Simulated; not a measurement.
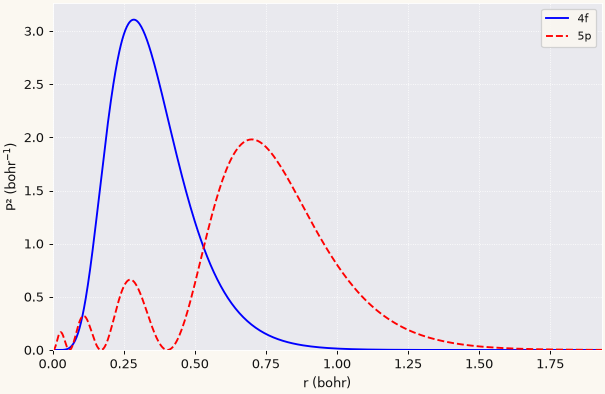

The U¹²⁺ ion; electrons: [Xe] 4f14 5d10 6s2. All numbers are computed, not measured: scalar-relativistic Kohn-Sham, r2SCAN, spin-unpolarised, spherical densities, finite nucleus (the in-house radial solver).

The plot shows the radial probability densities P² of 5p and 4f.

### What does the plot show?

4f: outer maximum at 0.286 bohr, ⟨r⟩ = 0.354 bohr, 0 nodes, eigenvalue −559.5 eV; 5p: outer maximum at 0.700 bohr, ⟨r⟩ = 0.743 bohr, 3 nodes, eigenvalue −389.2 eV.

Cost: the run behind this needed 0.11 s of wall time on one thread (processor not recorded).
